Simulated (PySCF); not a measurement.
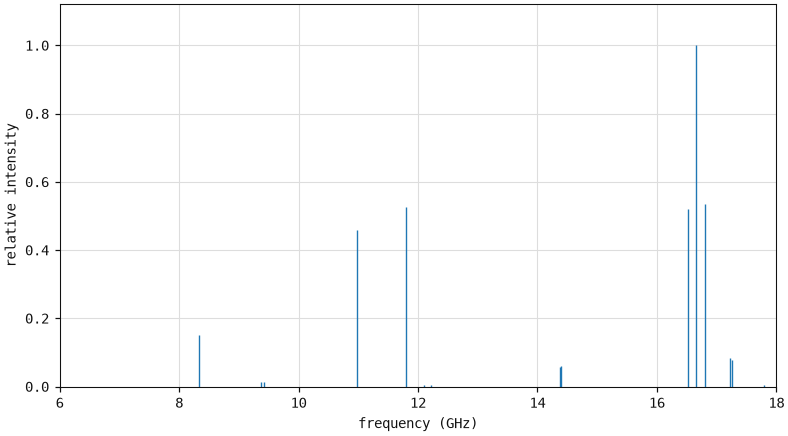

Simulated rotational absorption lines between 6 and 18 GHz at 3 K: rigid rotor with the equilibrium constants and dipole of one optimised conformer (PBE0-D3(BJ)/def2-SVP, PySCF 2.14.0), commonest isotopes; no centrifugal distortion, hyperfine structure, internal rotation or nuclear-spin weights; lines within 1 MHz of each other are summed.

Which molecule gives this spectrum?
A. C₃H₇N, SMILES C=CCN
B. C₃H₅NO (ethylisocyanate), SMILES CCN=C=O
C. C₃H₆Se, SMILES [SeH]C1CC1

Answer. Option A. Rotational constants A, B, C = 26.09, 4.233, 4.097 GHz, |μa|, |μb|, |μc| = 0.45, 0.85, 0.88 D.

Note: coarse grid, loose stop and no frequency check, small forces are noise and the end may be a saddle.

Run times: 3 timed runs behind this (PBE0-D3(BJ)/def2-SVP geometry optimisation; inputs of 10 to 11 atoms) took 14 to 30 s of wall time each, on one thread of Arm Neoverse V1. The hosts were shared, so the times are rough.
